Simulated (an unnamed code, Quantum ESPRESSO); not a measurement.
# 1T-ZrS2, 1 layer: the gap on the mesh at a withheld member of a series

Method. Quantum ESPRESSO 7.5, PBE, SG15 norm-conserving. Cell and atoms are relaxed under PBE (GBRV files) and held. Screened hybrids with norm-conserving files, screening 0.106 per bohr, fixed occupations, a 9×9×1 mesh with exchange on 3×3×1 q points. Levels count from the potential in the middle of the vacuum. The series steps the share of short-range exact exchange (0.25 is HSE06, 0 is PBE).

| share of short-range exact exchange | gap on the mesh (eV) |
| --- | --- |
| 0 | 1.224 |
| 0.1 | 1.573 |
| 0.15 | 1.755 |
| 0.2 | 1.941 |
| 0.25 | 2.131 |
| 0.3 | 2.326 |

One more run was made and is withheld. What is the gap on the mesh at 0.4?

**Worked estimate.** The rows at 0.25 and 0.3 give a slope of (2.326 − (2.131))/(0.3 − (0.25)) = 3.9, so a straight line gives 2.716 eV. A parabola through these and the row at 0.2 gives 2.731 eV.

**The withheld run.** 2.725 eV. The line misses by −0.009 and the parabola by +0.006 eV. Both misses are under 5 % of the step from the nearer row.

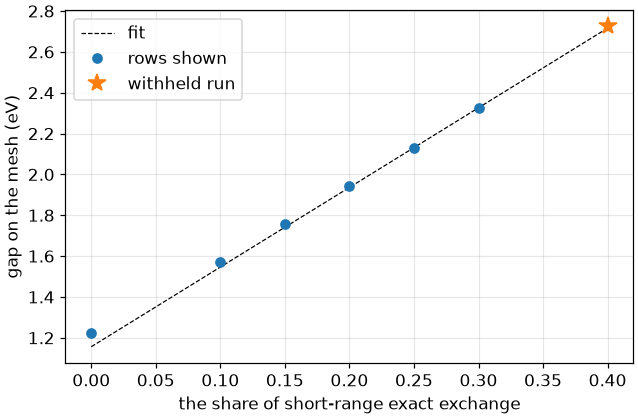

The rows shown, the fit and the withheld run.

**Limits.** Gaps are those of the mesh; no spin-orbit coupling; the q mesh was not tested; the geometry stays that of PBE.

Wall times in the study that this comes from, which may hold more runs than are used here (ZrS2, 3 atoms), all on 4 MPI ranks of Arm Neoverse V1, shared host:

| program | run | level | k-mesh | cutoff | runs | wall time |
| --- | --- | --- | --- | --- | --- | --- |
| Quantum ESPRESSO's pw.x | SCF | PBE | 9×9×1 | 60 Ry | 1 | 12 s |
| Quantum ESPRESSO's pp.x | post-processing | PBE | – | – | 1 | 0.74 s |
| Quantum ESPRESSO's pw.x | SCF | screened hybrid | 9×9×1 | 60 Ry | 5 | 53 to 80 s each |
| Quantum ESPRESSO's pp.x | post-processing | screened hybrid | – | – | 5 | 0.76 s each |
| Quantum ESPRESSO's pw.x | SCF | HSE06 | 9×9×1 | 60 Ry | 1 | 72 s |
| Quantum ESPRESSO's pp.x | post-processing | HSE06 | – | – | 1 | 0.76 s |

Each time is that of one step. Some steps read the files of earlier runs, which need not all be listed here.
